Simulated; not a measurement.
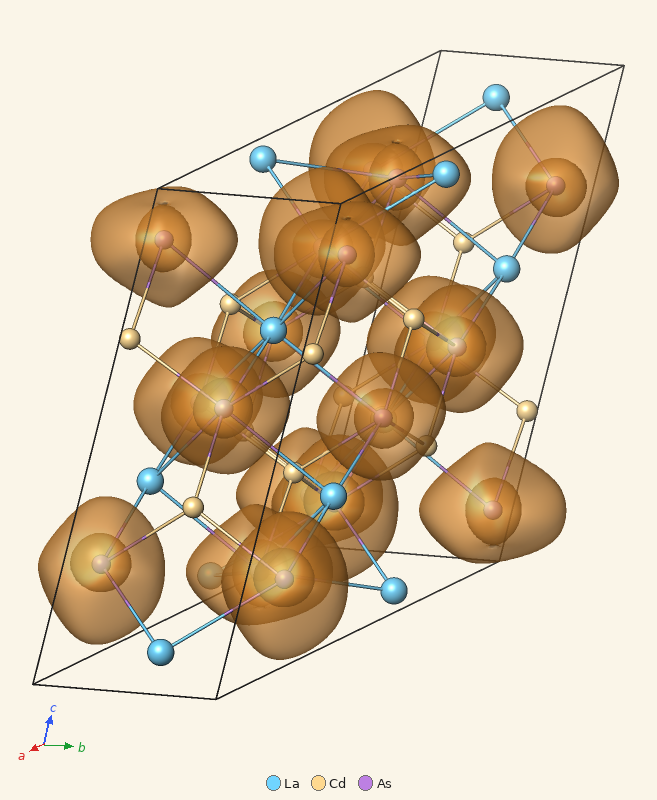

Figure. La2Cd2As3. Isosurface of the electron localisation function at 0.55 (orange), seen slightly off an axis. Core shells are left out. Sticks mark near contacts.

Space group C2/m; built by placing these elements on a known structure type; not relaxed (largest force 1.7 eV/Å).

Level of theory: DFT, PAW plane waves, r2SCAN.

```cif
data_structure
_symmetry_space_group_name_H-M 'P 1'
_symmetry_Int_Tables_number 1
_cell_length_a 16.6317
_cell_length_b 4.4142
_cell_length_c 12.3151
_cell_angle_alpha 90.000
_cell_angle_beta 126.525
_cell_angle_gamma 90.000
_cell_volume 726.54
loop_
_atom_site_label
_atom_site_type_symbol
_atom_site_fract_x
_atom_site_fract_y
_atom_site_fract_z
_atom_site_occupancy
La1 La 0.26674 0.00000 0.66429 1
La2 La 0.76674 0.50000 0.66429 1
La3 La 0.23326 0.50000 0.33571 1
La4 La 0.73326 0.00000 0.33571 1
La5 La 0.39395 0.00000 0.05022 1
La6 La 0.89395 0.50000 0.05022 1
La7 La 0.10605 0.50000 0.94978 1
La8 La 0.60605 0.00000 0.94978 1
Cd1 Cd 0.04012 0.00000 0.31430 1
Cd2 Cd 0.54012 0.50000 0.31430 1
Cd3 Cd 0.45988 0.50000 0.68570 1
Cd4 Cd 0.95988 0.00000 0.68570 1
Cd5 Cd 0.41019 0.00000 0.34714 1
Cd6 Cd 0.91019 0.50000 0.34714 1
Cd7 Cd 0.08981 0.50000 0.65286 1
Cd8 Cd 0.58981 0.00000 0.65286 1
As1 As 0.07743 0.00000 0.12487 1
As2 As 0.57743 0.50000 0.12487 1
As3 As 0.42257 0.50000 0.87513 1
As4 As 0.92257 0.00000 0.87513 1
As5 As 0.15341 0.00000 0.80033 1
As6 As 0.65341 0.50000 0.80033 1
As7 As 0.34659 0.50000 0.19967 1
As8 As 0.84659 0.00000 0.19967 1
As9 As 0.38709 0.00000 0.54008 1
As10 As 0.88709 0.50000 0.54008 1
As11 As 0.11291 0.50000 0.45992 1
As12 As 0.61291 0.00000 0.45992 1
```

> What do the ELF domains correspond to?

At this value the surface marks out twelve regions wrapped around As (the valence shell of each), counted in one cell of 28 atoms. Regions shared between cells count once.

Values along some short contacts:
As–As (2.58 Å): the ELF is about 0.50 at the midpoint. Cd–As (2.62 Å): the ELF is about 0.35 at the midpoint.

Run time: the run behind this (14 atoms in its input) took 8.4 min (wall time) on one thread (processor not recorded). The program was a development build.
